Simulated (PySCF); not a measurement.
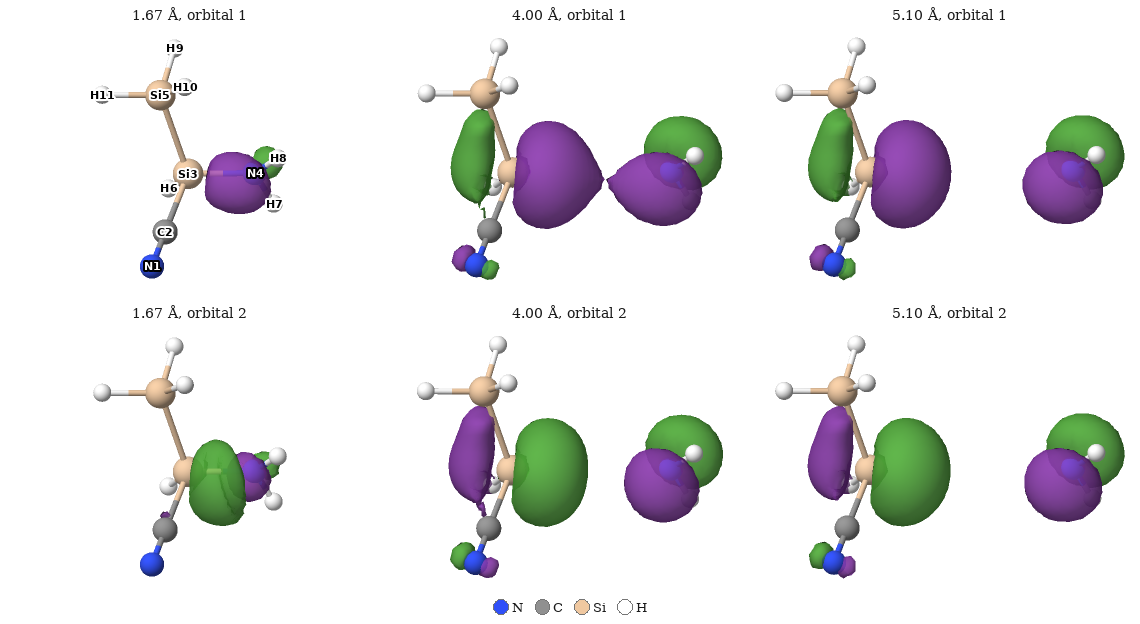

*CH₆N₂Si₂, SMILES `N#C[SiH](N)[SiH3]`. Rigid stretch of the Si3–N4 bond. The two CASSCF(2,2) natural orbitals nearest half filling (orbital 1 the more occupied).*

Level of theory: 6-31G* basis (PySCF), at a geometry from GFN2-xTB. No frequency check shows the geometry to be a minimum.

Input script:

```python
import numpy as np
from pyscf import gto, scf, mcscf

mol = gto.M(atom='''
N      2.51978     1.26840    -0.29315
C      1.62856     0.61789     0.02008
Si     0.13722    -0.44243     0.46143
N      0.17059    -1.95103    -0.37139
Si    -1.78649     0.69804    -0.10989
H      0.40148    -0.79218     1.86234
H      0.92269    -2.60169    -0.20968
H     -0.12908    -2.00838    -1.33098
H     -2.98703    -0.04479     0.28176
H     -1.88435     0.94063    -1.55340
H     -1.83791     1.99896     0.55959
''', basis='6-31g*', charge=0, spin=0, verbose=4)
# stretch the bond between atoms 3 and 4, from long to short, fragments rigid
a, b, move = 2, 3, [3, 6, 7]
xyz = mol.atom_coords(unit='Angstrom')
u = xyz[b] - xyz[a]
r0 = np.linalg.norm(u)
rows, last, dm_u = [], None, None
for r in [5.1, 4.0, 3.28, 2.82, 2.46, 2.18, 2.0, 1.82, 1.67]:
    new = xyz.copy()
    new[move] += u / r0 * (r - r0)
    m = mol.set_geom_(new, unit='Angstrom', inplace=False)
    rhf = scf.RHF(m).density_fit(auxbasis='def2-universal-jkfit').run()
    uhf = scf.UHF(m).density_fit(auxbasis='def2-universal-jkfit').newton()
    if dm_u is None:
        c = rhf.mo_coeff
        h = m.nelectron // 2 - 1
        ca, cb = c.copy(), c.copy()
        ca[:, h], cb[:, h] = (c[:, h] + c[:, h + 1]) / 2**.5, (c[:, h] - c[:, h + 1]) / 2**.5
        dm_u = np.array([x[:, :h + 1] @ x[:, :h + 1].T for x in (ca, cb)])
    uhf.kernel(dm0=dm_u)
    for _ in range(3):
        c, _, stable, _ = uhf.stability(return_status=True)
        if stable:
            break
        uhf.kernel(c, uhf.mo_occ)
    dm_u = uhf.make_rdm1()
    mc = mcscf.CASSCF(rhf, 2, 2)
    mc.natorb = True
    mc.fix_spin_(ss=0)
    guess = mcscf.addons.make_natural_orbitals(uhf)[1] if last is None else mcscf.project_init_guess(mc, last.mo_coeff, last.mol)
    mc.kernel(guess)
    last = mc
    act = slice(mc.ncore, mc.ncore + mc.ncas)
    print('r %.3f  RHF %.6f  UHF %.6f  <S^2> %.3f  CASSCF %.6f  occupations' % (r, rhf.e_tot, uhf.e_tot, uhf.spin_square()[0], mc.e_tot), mc.mo_occ[act].round(4))
    rows.append((new, rhf.e_tot, uhf.e_tot, uhf.spin_square()[0], mc.e_tot, mc.mo_occ[act], mc.mo_coeff[:, act], dm_u[0] - dm_u[1], rhf.converged and uhf.converged and mc.converged))
    np.savez('result.npz', **{k: [row[i] for row in rows] for i, k in enumerate('xyz rhf uhf s2 cas occ c spin ok'.split())})
```

Launched as:

```sh
OMP_NUM_THREADS=1 python input.py
```

The run took 2.8 min on 1 thread of Intel(R) Xeon(R) 6975P-C (Granite Rapids) (shared host), peak memory 0.35 GiB.

How do the occupations change along the stretch?

1.67 Å: 1.99 and 0.01; 4.00 Å: 1.09 and 0.91; 5.10 Å: 1.02 and 0.98. At the longest distance computed (5.10 Å) they are 1.02 and 0.98, and the effective number of unpaired electrons is 2.0.

Where does the UHF solution part from RHF?

Between 2.18 Å (⟨S²⟩ = 0, the two coincide) and 2.46 Å (⟨S²⟩ = 0.46); at 5.10 Å ⟨S²⟩ is 1.06 and UHF lies 5.3 eV below RHF.
